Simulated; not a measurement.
**GaN: GW calculation**

System: GaN (Fm-3m, 2 atoms in the cell).
Method: G0W0 on PBE, plane waves, PAW, no spin polarisation.

The structure was built on a prototype by a generator. The geometry comes from this level: r2SCAN. Figures and captions count atoms from 1; the log counts them from 0 in places.

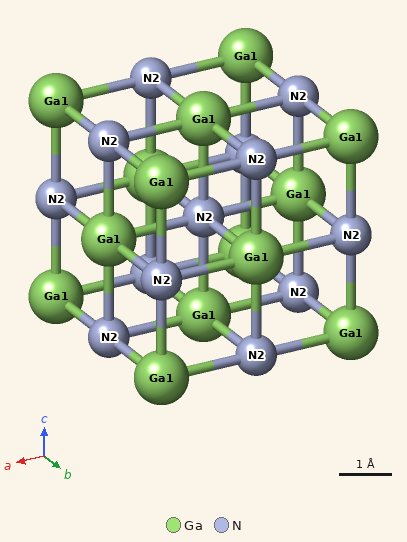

Fig. 1: The structure as given in the input (ball-and-stick view of the cell 4 times as large as that of the calculation, set on its symmetry axes, seen at an oblique angle; atoms are numbered from 1 in the order of the input).

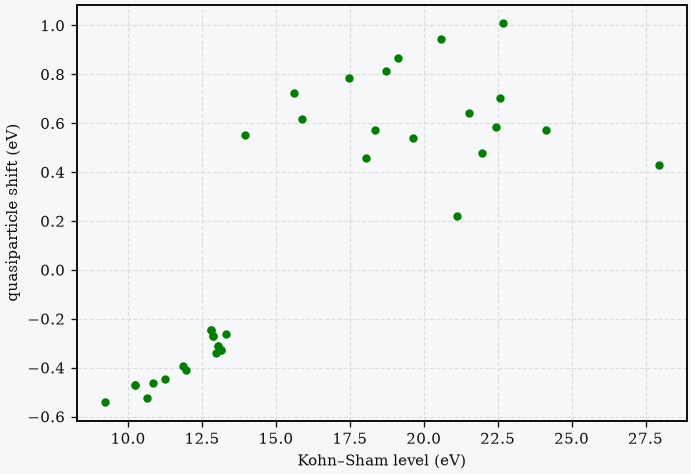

Fig. 2: Quasiparticle corrections (linearised) against the Kohn–Sham levels, for the bands and k-points computed. On this mesh the gap goes from 0.63 to 1.44 eV.

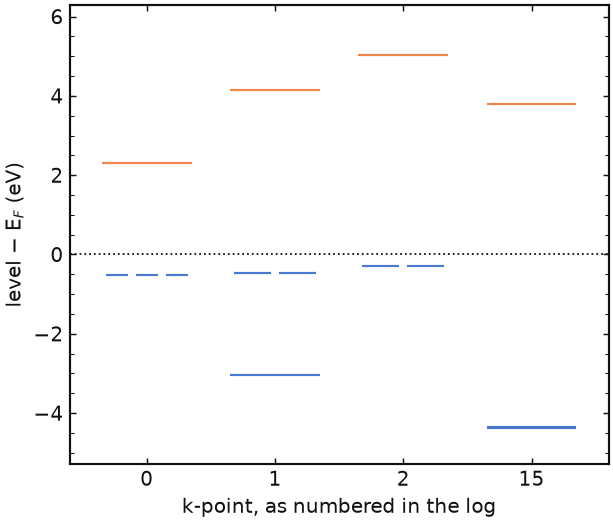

Fig. 3: Kohn–Sham levels near the Fermi level (dotted) at the few k-points that the log prints; levels within 0.02 eV of each other stand side by side. Among these points the highest filled and lowest empty levels are 2.59 eV apart; the gap on the full mesh, 0.63 eV, has an edge at a point that isn't printed.

These pictures come from the run below.

The input:
```yaml
crystal:
  lattice:
    - [0.0, 2.1085152362, 2.1085152362]
    - [2.1085152362, 0.0, 2.1085152362]
    - [2.1085152362, 2.1085152362, 0.0]
  atoms:
    - { symbol: Ga, position: [0.0, 0.0, 0.0] }
    - { symbol: "N", position: [0.5, 0.5, 0.5] }
kpoints:
  mp_grid: { grid: [6, 6, 6] }
hamiltonian:
  xc: pbe
scf:
  occupations: { method: fixed }
gw:
  n_empty_bands: 55
  ecut_chi: 120
  qp_bands: [v2, c2]
  qp_kpoints: band_edges
  screening: { model: contour_deformation }
```

Log:
```
Engine: dft, aarch64-unknown-linux-gnu
Pseudopotentials: kind: paw
Pseudopotential: Ga, paw, valence charge 13, recommended cutoff 420 eV (normal), Ga.paw
Pseudopotential: N, paw, valence charge 5, recommended cutoff 420 eV (normal), N.paw
Functional definition: PBE
  parameter kappa = 0.804
  parameter beta = 0.06672455060314922
  exchange = pbe_x(kappa = kappa, mu = beta*pi^2/3)
  correlation = pbe_c(beta = beta)
Crystal: 2 atoms, lattice volume = 18.748 Å³
Basis set: ecut = 420 eV, 339 PW (Γ)
Bands: 13, of which v1, the nominal top of the filled ones, is band 9 counted from 1 (8 counted from 0)
Symmetry: 48 space group operations
Space group: Fm-3m (ITA 225), of the structure as read, at distance tolerance 2.7e-5 Å
k-points: 16 of 216
Non-local potential: Ga, projectors of the file, l = 0: 2, l = 1: 2, l = 2: 3, l = 3: 1
Non-local potential: N, projectors of the file, l = 0: 2, l = 1: 2, l = 2: 1
PAW form: soft (Blöchl's): semilocal exchange-correlation on the pseudo side does not see the compensation charge
PAW one-centre angular grid: Ga, 590 points (default); XC on 64 Gauss nodes
PAW one-centre angular grid: N, 110 points (default); XC on 64 Gauss nodes
Initial density: superposition of atomic densities (neutral atoms: chi_scale 0, normalization atom), corrected by the library's trained network
Initial wavefunctions: pseudopotential atomic-orbital guess
Functional: x = pbe(κ = 0.804, μ = 0.2195149727645171), c = pbe(β = 0.06672455060314922)
SCF iter   1: F=—  HF=-4166.933006 eV  |F-HF|=—  |Δ(HF+E_count)|=         —  Δρ=2.62e-3  dr2=4.67e-4  ethr=1.77e-3  ⟨swp⟩=4.2  Hψ=985  notcnv=0  defer=21
preconditioner: auto → none  [insulator: Δε(μ)=0.635 eV  Ē_g=19.427 eV  n_scr=8 (ndim 8)  ℏωp=36.4 eV  f_vac=0.000  ε∞_Penn≈4.5]
SCF iter   2: F=—  HF=-4166.933003 eV  |F-HF|=—  |Δ(HF+E_count)|=   2.63e-6  Δρ=1.34e-3  dr2=1.15e-4  ethr=2.59e-6  ⟨swp⟩=2.0  Hψ=499  notcnv=0  defer=29
SCF iter   3: F=—  HF=-4166.933076 eV  |F-HF|=—  |Δ(HF+E_count)|=   7.31e-5  Δρ=7.22e-4  dr2=8.40e-5  ethr=6.36e-7  ⟨swp⟩=2.3  Hψ=364  notcnv=0  defer=26
SCF iter   4: F=—  HF=-4166.933053 eV  |F-HF|=—  |Δ(HF+E_count)|=   2.32e-5  Δρ=5.43e-5  dr2=3.29e-7  ethr=4.67e-7  ⟨swp⟩=2.2  Hψ=281  notcnv=0  defer=4
iter 5 did not close the SCF: its close was put off for the readings that it lacked (scf_convergence_deferred on its scf_iter line)
SCF iter   5: F=-4166.933053 eV  HF=-4166.933053 eV  |F-HF|=5.87e-8  |Δ(HF+E_count)|=   1.10e-7  Δρ=1.35e-5  dr2=8.78e-9  ethr=1.83e-9  ⟨swp⟩=2.0  Hψ=339  notcnv=0  defer=4
SCF iter   6: F=-4166.933053 eV  HF=-4166.933053 eV  |F-HF|=8.06e-10  |Δ(HF+E_count)|=   2.46e-8  Δρ=3.51e-6  dr2=1.54e-9  ethr=4.88e-11  ⟨swp⟩=3.1  Hψ=870  notcnv=0
SCF 1 converged in 6 iterations: F = -4166.933053 eV  dr2 = 1.54e-9
  greatest PAW one-centre occupation: 0.997 electrons in one spin orbital (limit 2), on the Ga atom at site 0 (counted from 0), in its partial waves of l = 2
NSCF: frozen V_eff on 16 k-points
G₀W₀ screening: q 1/16
G₀W₀ screening: q 2/16 (q-point 6)
G₀W₀ screening: q 3/16 (q-point 7)
G₀W₀ screening: q 4/16 (q-point 8)
G₀W₀ screening: q 5/16 (q-point 11)
G₀W₀ screening: q 6/16 (q-point 14)
G₀W₀ screening: q 7/16 (q-point 15)
G₀W₀ screening: q 8/16 (q-point 9)
G₀W₀ screening: q 9/16 (q-point 12)
G₀W₀ screening: q 10/16 (q-point 16)
G₀W₀ screening: q 11/16 (q-point 2)
G₀W₀ screening: q 12/16 (q-point 3)
G₀W₀ screening: q 13/16 (q-point 5)
G₀W₀ screening: q 14/16 (q-point 10)
G₀W₀ screening: q 15/16 (q-point 4)
G₀W₀ screening: q 16/16 (q-point 13)
G₀W₀ self-energy: k 1/9
G₀W₀ self-energy: k 2/9
G₀W₀ self-energy: k 3/9
G₀W₀ self-energy: k 4/9
G₀W₀ self-energy: k 5/9
G₀W₀ self-energy: k 6/9
G₀W₀ self-energy: k 7/9
G₀W₀ self-energy: k 8/9
G₀W₀ self-energy: k 9/9
NSCF: frozen V_eff on 1 k-points
NSCF: frozen V_eff on 1 k-points
SCF converged after 6 iterations
Free energy (F): -4166.933053 eV
Harris-Foulkes:  -4166.933053 eV  (|F-HF|=8.06e-10)
Internal energy: -4166.933053 eV  (E = F + TS)
E sigma→0 (E₀):  -4166.933053 eV
Fermi energy:    13.318128 eV
--- Per-component energies (eV) ---
  E_band       = 49.546399
  E_kinetic    = 248.672014
  E_local      = -1661.090367  (includes V_loc(G=0)·N_el)
  E_nonlocal   = 477.314919
  E_hartree    = 781.446556
  E_xc         = -128.681565
  E_vxc        = -134.244476  (∫ρ·V_xc dr)
  E_paw        = -2124.127591  (= ΣΔE_a)
  E_vpaw       = -443.997922  (= ΣTr[D̂ρ^β])
  E_aug_tail   = -0.000124  (compensation charges beyond the density's cutoff)
  E_ewald      = -1760.466896
  E_smearing   = -0.000000  (= −TS)
  E_closure    = 0.000000  (closes the sum)
  Σ components = -4166.933053   (vs F -4166.933053, Δ=0.00e0)
--- Band table (eV; the first three rows and the last of 16) ---
  k-point 0: bands = ["-4.0566", "-0.7581", "-0.7581", "-0.7581", "-0.6613", "-0.6613", "12.7920", "12.7920", "12.7920", "15.6172", "27.9577", "27.9577", "27.9577"]
  k-point 1: bands = ["-3.5208", "-0.7785", "-0.7559", "-0.7559", "-0.6717", "-0.6717", "10.2757", "12.8547", "12.8547", "17.4736", "24.1343", "26.0956", "26.0956"]
  k-point 2: bands = ["-2.1096", "-0.8600", "-0.8600", "-0.8198", "-0.5808", "-0.5808", "6.8480", "13.0268", "13.0268", "18.3380", "22.6791", "23.4715", "23.4715"]
  k-point 15: bands = ["-2.2690", "-0.8564", "-0.6803", "-0.6277", "-0.4740", "2.1221", "6.9979", "8.9466", "8.9773", "17.1108", "22.5780", "24.5598", "24.7087"]
--- G₀W₀: contour deformation, 7 samples at zero and on the imaginary axis and 3 off it, 216 q-points, 55 empty bands' worth ---
  eigenvalues of the whole cell's RPA ε∞ on this k-mesh (on a slab, of 1 + 4πα/V) = 8.8163, 8.8163, 8.8163; static W/v taken at q = 0 is 0.113426
  bands read: the sum over 64 bands ends inside a degenerate multiplet in 3 slots, whose members it reads at an even weight; the widest, k=0: bands 64 to 66 (counted from 1) at 1/3 each
  gw.qp_kpoints: band_edges: 9 of 16 stored k-points solved, in 1 pass; an edge of the gap read off the rows below is read off those points alone
    valence top: of the k-points left out ik 6 came nearest to being solved in a further pass, in band 9 (counted from 1, as in the quasiparticle table): it holds the edge there only if its correction is more favourable than any solved in that band by at least 1.064 eV; those differ by 0.221 eV
    conduction bottom: of the k-points left out ik 9 came nearest to being solved in a further pass, in band 10 (counted from 1, as in the quasiparticle table): it holds the edge there only if its correction is more favourable than any solved in that band by at least 1.930 eV; those differ by 0.404 eV
    ik  band        ε_KS         Σx   Σc(E_QP)       V_xc       Z   E_QP_lin       E_QP  E_QP is
     0     8     12.7920   -21.5267     3.1482   -18.1337  0.7691    12.5466    12.5472  root
     0     9     12.7920   -21.5267     3.1482   -18.1337  0.7691    12.5466    12.5472  root
     0    10     15.6172   -14.0246    -3.9185   -18.6634  0.8002    16.3409    16.3375  root
     0    11     27.9577    -8.5549    -5.6612   -14.6436  0.8042    28.3869    28.3852  root
     1     8     12.8547   -22.0287     3.1700   -18.5906  0.7701    12.5859    12.5866  root
     1     9     12.8547   -22.0287     3.1700   -18.5906  0.7701    12.5859    12.5866  root
     1    10     17.4736   -13.5396    -4.2435   -18.5642  0.7906    18.2598    18.2547  root
     1    11     24.1343    -8.1344    -5.8374   -14.5414  0.7902    24.7078    24.7040  root
     2     8     13.0268   -23.0701     3.2004   -19.5604  0.7725    12.7166    12.7175  root
     2     9     13.0268   -23.0701     3.2004   -19.5604  0.7725    12.7166    12.7175  root
     2    10     18.3380   -10.5714    -4.6450   -15.7878  0.8047    18.9122    18.9093  root
     2    11     22.6791   -10.8268    -6.4035   -18.2342  0.7536    23.6870    23.6830  root
     3     8     13.1406   -23.6459     3.2141   -20.1055  0.7737    12.8133    12.8143  root
     3     9     13.1406   -23.6459     3.2141   -20.1055  0.7737    12.8133    12.8143  root
     3    10     18.0311    -9.2841    -4.5787   -14.3196  0.8144    18.4896    18.4879  root
     3    11     22.4465    -8.2844    -5.4574   -14.3234  0.8074    23.0313    23.0281  root
     5     8     11.8440   -21.8728     3.4156   -18.0672  0.7662    11.4521    11.4540  root
     5     9     11.9696   -22.4141     3.3468   -18.6581  0.7688    11.5584    11.5604  root
     5    10     18.7173   -12.3035    -4.8467   -17.9578  0.7907    19.5317    19.5248  root
     5    11     21.5247    -9.1803    -5.4279   -15.2482  0.7933    22.1686    22.1647  root
     7     8     10.6435   -22.0582     3.6741   -17.8631  0.7589    10.1184    10.1225  root
     7     9     12.9852   -23.3253     3.1998   -19.7860  0.7737    12.6446    12.6457  root
     7    10     19.6465    -9.0691    -4.9821   -14.5863  0.8072    20.1843    20.1816  root
     7    11     20.5744   -12.0187    -5.5216   -18.4740  0.7727    21.5187    21.5082  root
     8     8     11.2411   -21.5720     3.5592   -17.5691  0.7613    10.7948    10.7975  root
     8     9     13.3181   -23.0059     3.1090   -19.6340  0.7729    13.0546    13.0553  root
     8    10     19.1418   -12.7565    -4.8866   -18.5036  0.7791    20.0099    20.0023  root
     8    11     22.5746    -9.1261    -5.8624   -15.6881  0.7883    23.2770    23.2743  root
    10     8      9.2053   -20.9561     3.8347   -16.5859  0.7461     8.6659     8.6698  root
    10     9     10.8342   -21.3452     3.5992   -17.2851  0.7591    10.3704    10.3734  root
    10    10     15.8907   -11.9282    -4.1676   -16.7125  0.8130    16.5100    16.5074  root
    10    11     21.9601    -9.2744    -5.1246   -14.8771  0.8023    22.4399    22.4382  root
    12     8     10.2440   -20.7398     3.7104   -16.5634  0.7526     9.7746     9.7779  root
    12     9     10.2440   -20.7398     3.7104   -16.5634  0.7526     9.7746     9.7779  root
    12    10     13.9440   -12.0054    -3.9197   -16.4763  0.8209    14.4969    14.4952  root
    12    11     21.1211    -9.2424    -4.6876   -14.1516  0.8223    21.3431    21.3427  root
```

Results in brief:

- outcome: converged
- space group (tolerance 0.01 Å): Fm-3m (225)
- electrons treated: 18
- free energy: −4166.9331 eV
- Fermi energy: 13.318 eV
- gap on the k-point mesh: 0.63 eV
- quasiparticle gap on the mesh: 1.44 eV
- hardware: 2 threads of an Arm (aarch64) CPU, shared host
- wall time: 18 s (CPU time 31 s)
- peak memory: 0.31 GiB

The GW levels are not extrapolated in basis or mesh.
